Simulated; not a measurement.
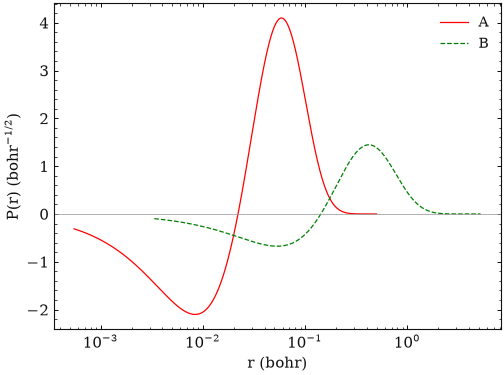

Two nuclei with the same 11 electrons, [Ne] 3s1 (high spin), were computed: P⁴⁺; U⁸¹⁺. The calculation used the in-house radial solver at this level: non-relativistic Kohn-Sham, PBE, spin-polarised, spherical densities, point nucleus.

The plot shows P(r) = r R(r) of the 2s down orbital in both runs.

> Which curve belongs to which run?

A is U⁸¹⁺ (⟨r⟩ = 0.0677 bohr, eigenvalue −24.86 keV); B is P⁴⁺ (⟨r⟩ = 0.519 bohr, eigenvalue −228.8 eV). The larger nuclear charge pulls the orbital in.

Cost: of two timed runs behind this, the shorter took 0.16 s of wall time and the longer 0.18 s, on one thread (processor not recorded).
